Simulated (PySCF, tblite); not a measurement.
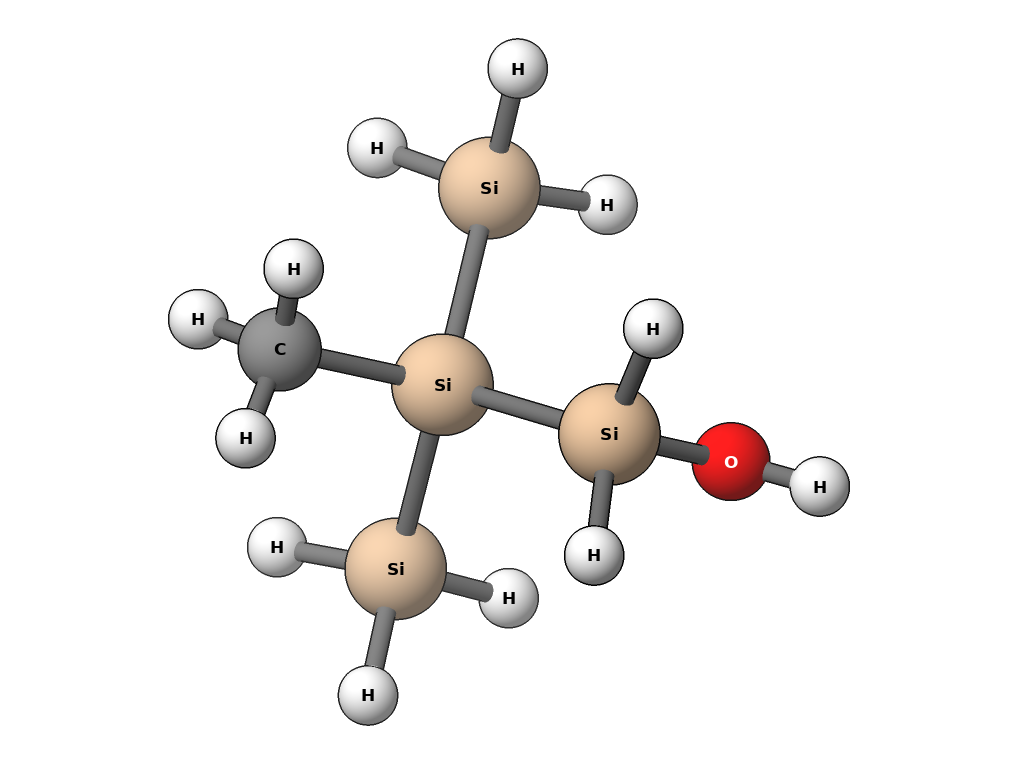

The computed structure is the end point of a GFN2-xTB optimisation. A GFN2-xTB frequency run at this geometry shows a minimum.

Describe the molecule.

The molecule is CH₁₂OSi₄. SMILES: `C[Si]([SiH3])([SiH3])[SiH2]O`. It has no ring. Among its groups: Si–H bond, Si–O bond. Coordination: 1 C tetrahedral; 4 Si tetrahedral; 1 O bent.

The parts below concern this one geometry. Atoms keep their numbers from picture to picture.

**Shape**

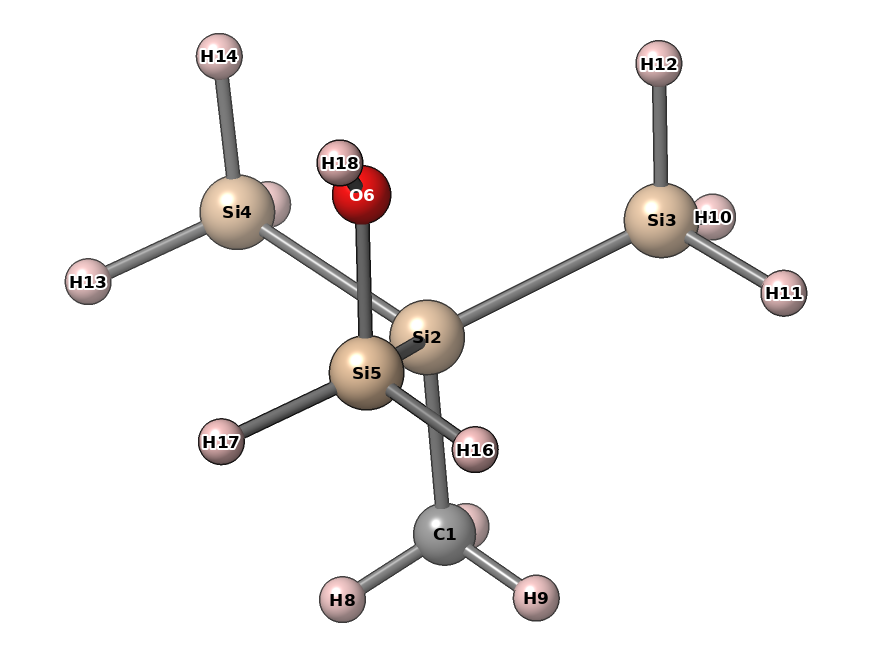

Si2 lies behind Si5. The molecule seen a little off the Si5–Si2 bond, Si5 in front. Distant atoms are faded towards the background colour. A GFN2-xTB frequency run at this geometry shows a minimum.

> What is the torsion angle O6–Si5–Si2–Si3? The sign is positive where the front bond must turn clockwise to cover the back bond.

63°, synclinal (gauche). The bonds about Si5–Si2 are staggered.

**NMR shielding**

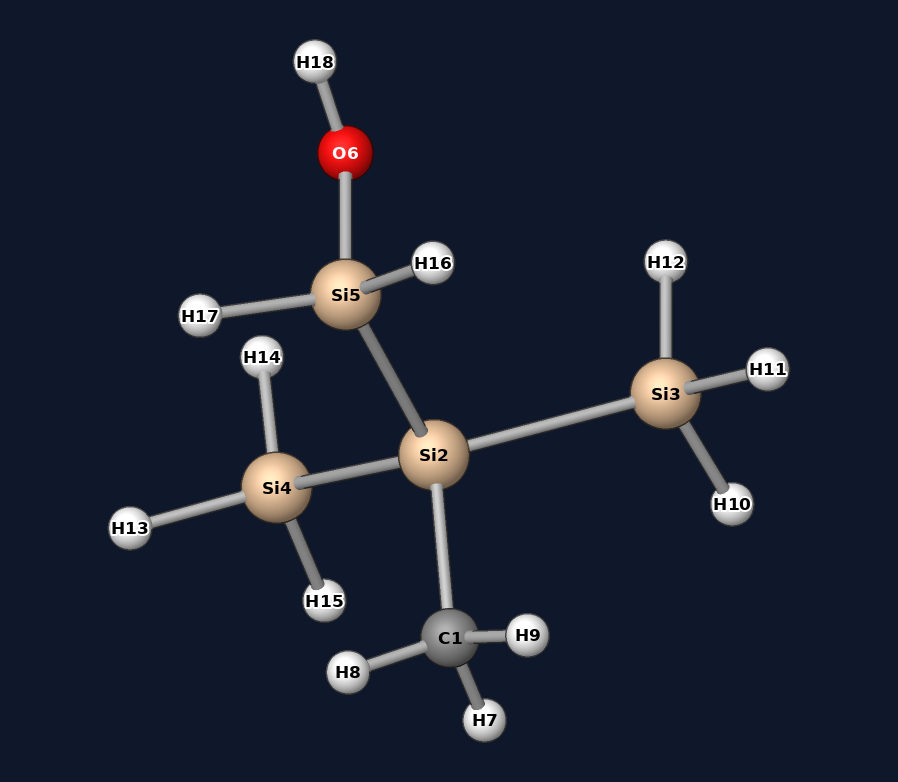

The questions are on isotropic NMR shieldings of the Si atoms. A GFN2-xTB frequency run at this geometry shows a minimum. Level of theory: GIAO PBE0/pcSseg-1 NMR shielding, non-relativistic, gas phase (PySCF 2.14.0).

> Which Si atom is the most shielded (lowest chemical shift)?

Si3, Si4 (456.9 to 457.1 ppm).

> Which Si atom is the least shielded (highest chemical shift)?

Si5 (363.4 ppm).

> How wide is the range of Si shifts?

93.7 ppm.

Give the isotropic NMR shieldings of the Si atoms atom by atom.

| atom | σ (ppm) |
| --- | --- |
| Si2 | 442.7 |
| Si3 | 456.9 |
| Si4 | 457.1 |
| Si5 | 363.4 |

**Electronic properties**

A GFN2-xTB frequency run at this geometry shows a minimum. Properties computed with PBE0/pcSseg-1, gas phase (PySCF 2.14.0).

What does the calculation give?

- dipole moment: 1.54 D
- HOMO energy (Kohn–Sham orbital): −7.91 eV
- LUMO energy (Kohn–Sham orbital): −0.90 eV
- HOMO–LUMO gap: 7.01 eV

**Charges**

The questions are on Mulliken charges. A GFN2-xTB frequency run at this geometry shows a minimum. Level of theory: PBE0/pcSseg-1, gas phase (PySCF 2.14.0).

List the Mulliken charges.

| atom | value (e) |
| --- | --- |
| C1 | −0.58 |
| Si2 | −0.28 |
| Si3 | 0.30 |
| Si4 | 0.30 |
| Si5 | 0.71 |
| O6 | −0.57 |
| H7 | 0.15 |
| H8 | 0.15 |
| H9 | 0.15 |
| H10 | −0.06 |
| H11 | −0.06 |
| H12 | −0.05 |
| H13 | −0.06 |
| H14 | −0.05 |
| H15 | −0.06 |
| H16 | −0.11 |
| H17 | −0.11 |
| H18 | 0.24 |

**Bond orders**

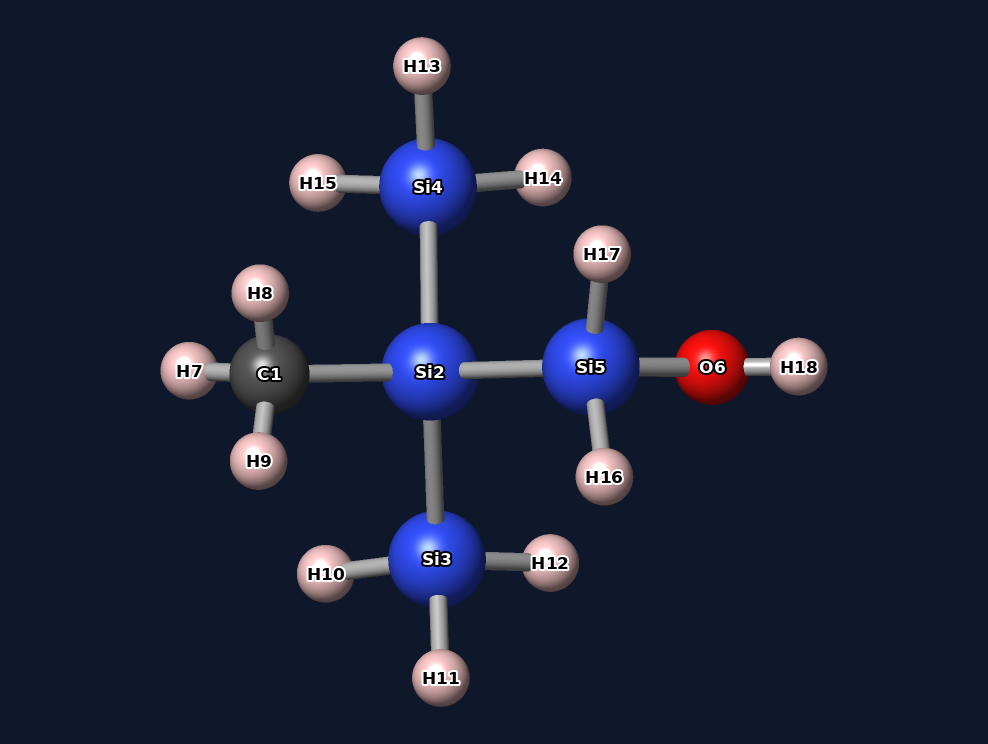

The thickness of each stick grows with its Mayer bond order. A GFN2-xTB frequency run at this geometry shows a minimum. Level of theory: PBE0/pcSseg-1 (PySCF 2.14.0).

List the Mayer bond orders of C1–Si2, Si2–Si3, Si2–Si4, Si2–Si5, Si5–O6 (bonds between heavy atoms, one of each equivalent set). Atoms whose distances differ by more than 0.02 Å in this geometry are listed apart.

```json
{"bond": "C1–Si2", "Mayer order": "0.91", "length (Å)": "1.923"}
{"bond": "Si2–Si3", "Mayer order": "0.90", "length (Å)": "2.346"}
{"bond": "Si2–Si4", "Mayer order": "0.90", "length (Å)": "2.345"}
{"bond": "Si2–Si5", "Mayer order": "0.87", "length (Å)": "2.322"}
{"bond": "Si5–O6", "Mayer order": "1.00", "length (Å)": "1.635"}
```

Mulliken values depend strongly on the basis set and can even reverse the polarity of a bond. The geometry is semi-empirical. Around Si such bond lengths and angles can be off by a tenth of an ångström or more and by several degrees, and values that hang on the shape move with them.

Wall times with 18 atoms in the input: PBE0/pcSseg-1 NMR shielding in PySCF, 32 s, on one thread of Arm Neoverse V1. Time covers all that its run computed. The hosts were shared with other jobs.
